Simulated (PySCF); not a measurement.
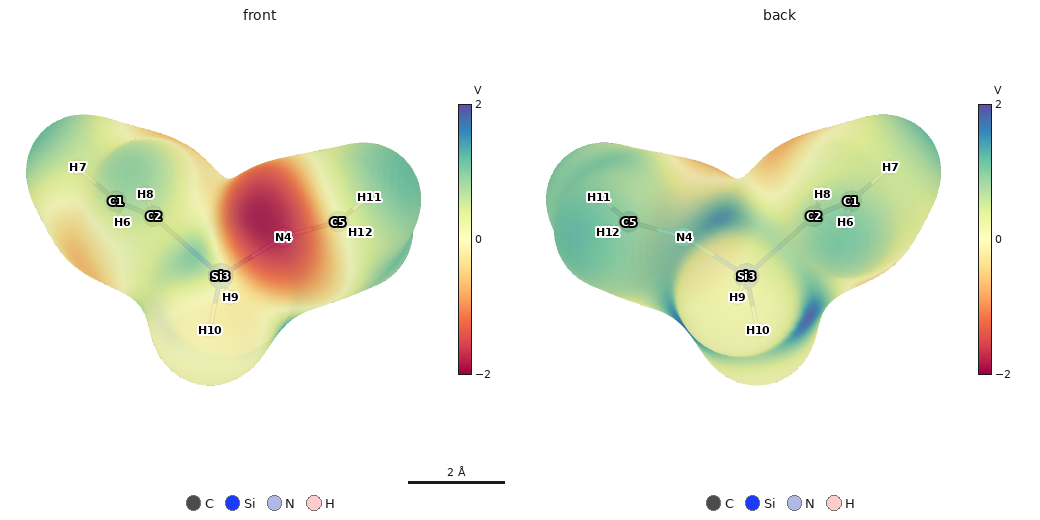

C3H7NSi (SMILES C=C[SiH2]N=C). The molecular electrostatic potential painted on the density surface at 0.004 e/bohr³, seen from the front and from behind; red is negative and blue positive.

Geometry: GFN2-xTB.

Method: PBE0/pcSseg-1, SCF density, gas phase, non-relativistic in PySCF 2.14.0.

| atom | x (Å) | y (Å) | z (Å) |
| --- | --- | --- | --- |
| C | -2.2173 | 0.9029 | 0.1491 |
| C | -1.2319 | 0.1935 | 0.6733 |
| Si | -0.0229 | -0.8627 | -0.3095 |
| N | 1.5145 | -0.4364 | 0.3480 |
| C | 2.5703 | 0.0285 | -0.1223 |
| H | -2.3901 | 0.9366 | -0.9151 |
| H | -2.9006 | 1.4859 | 0.7492 |
| H | -1.1079 | 0.1991 | 1.7492 |
| H | -0.2314 | -0.6554 | -1.7497 |
| H | -0.1295 | -2.2809 | 0.0393 |
| H | 3.4163 | 0.2075 | 0.5382 |
| H | 2.7316 | 0.2806 | -1.1757 |

Q: Which sites attract a positive test charge, and which a negative one?

A: A positive charge is drawn to the negative regions and a negative charge to the positive ones. The most negative region (about −1.9 V) lies over N4, the most positive (about +1.7 V) over Si3. N4 is a likely acceptor of a hydrogen bond.

Cost: the PBE0/pcSseg-1 NMR shielding run behind this (12 atoms in its input) took 24 s of wall time on one thread of Arm Neoverse N1, with a peak memory of 0.6 GiB. The host was shared, so the time is rough.
